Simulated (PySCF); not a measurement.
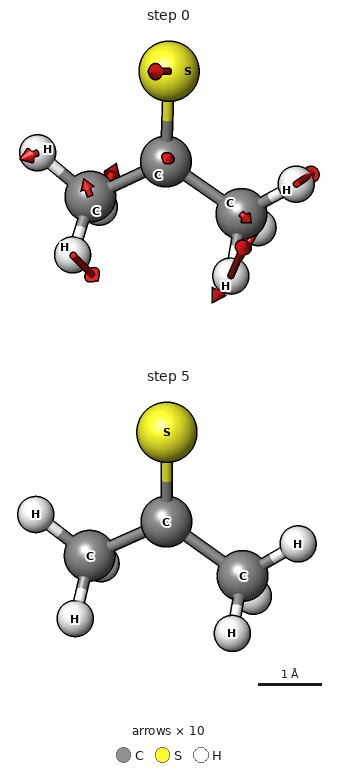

The structure of C3H6S before (top) and after (bottom) a relaxation, at one scale. The red arrows give the displacements, magnified 10 times.

Style: ball-and-stick. Shown at a tilt.

The start comes from GFN2-xTB. Its atoms were then displaced at random by about 0.01 Å.

All numbers below come from PySCF, PBE0-D3(BJ)/def2-SVP geometry optimisation, gas phase. 

### Summarise the run.

The energy falls by 2.03 kcal/mol in 5 geometry steps. An H atom moves most after the best rigid fit: 0.14 Å. By element the largest moves are H 0.14 Å, S 0.06 Å, C 0.03 Å. Some distances before and after: C–H 1.061 → 1.104 Å, C–C 1.473 → 1.498 Å, C–H 1.082 → 1.104 Å, C–H 1.122 → 1.105 Å. Bond angles that change, for instance: H–C–H 108.9° → 106.2°, H–C–H 107.0° → 109.6°, C–C–H 109.3° → 111.5°. Cost: 7.7 s on 1 thread of AMD EPYC 9R45 96-Core Processor, with other jobs on the host.
